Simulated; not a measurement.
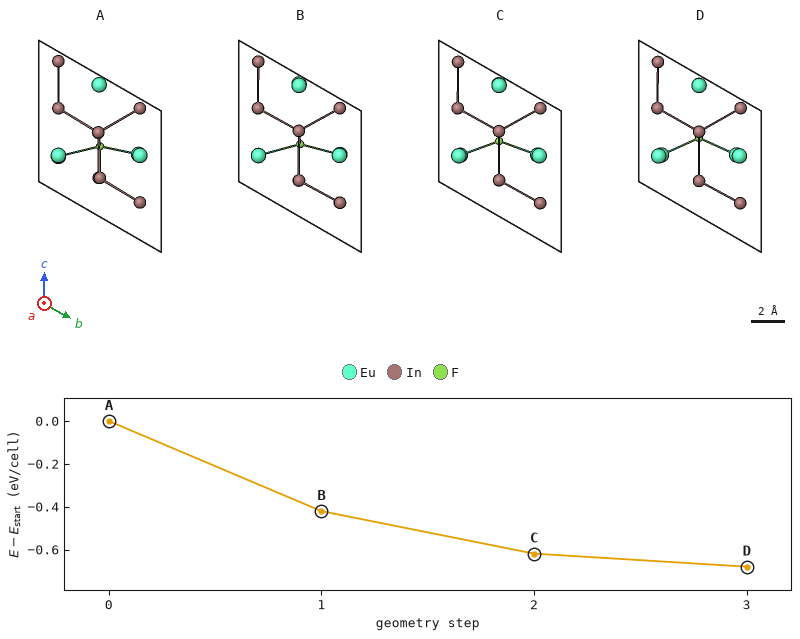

Frames of a relaxation of a defect cell of composition Eu6In12F, marked on the history of the run. A ball-and-stick model of the cell of the calculation (origin shifted), seen along the a axis.

Atoms near the defect were shaken at random by about 0.05 Å in each direction, so part of the fall in energy undoes that.

The calculation used an electronic-structure code, DFT PBE, scalar-relativistic, plane waves, PAW. (plane-wave cutoff 420 eV; k-point mesh 3 × 3 × 3; occupations gaussian; smearing width 0.05 eV; collinear spin; atoms relaxed in a fixed cell; force threshold 0.03 eV/Å; at most 40 steps)

Question: What happens along the run?

Answer: The run was cut off at its time limit before the relaxation converged, so the last structure is only a point on the way. After 3 geometry steps the energy has fallen by 0.680 eV per cell of the calculation. The largest force component goes from 1.2 to 0.08 eV/Å. The atom that moves furthest is the F atom (0.52 Å roughly along +c). By element the largest moves are F 0.52 Å, In 0.25 Å, Eu 0.21 Å. The cell doesn't change. Among the contacts that change: F–In 2.526 → 3.184 Å, F–In 2.558 → 3.184 Å, In–In 2.868 → 3.108 Å, In–In 3.239 → 3.040 Å. Among the angles between lasting bonds that change: Eu–F–Eu 154.6° → 131.2°, In–F–In 139.2° → 161.7°, In–In–F 55.9° → 69.0°. The program noted that the starting moments weren't kept. From step 0 to 1: an In atom moves most (0.19 Å), energy −0.421 eV per cell of the calculation. From step 1 to 2: the F atom moves most (0.20 Å), energy −0.198 eV per cell of the calculation. From step 2 to 3: the F atom moves most (0.19 Å), energy −60.9 meV per cell of the calculation.

Limits of the set-up: the periodic images lie only 7.8 Å apart, so the values are limited by the cell's size; 4f states are treated without a Hubbard U.

The PBE relaxation behind this (19 atoms in its input) was stopped at its time limit after 43 min of wall time on 8 threads of Arm Neoverse V1, with a peak memory of 8 GiB. Command: `dft run input.yaml --threads 8 --pin off --max-ram 14336MiB --backend cpu --events-out ev --progress --plain --runs-dir out`. The host was shared, and the program was a development build.
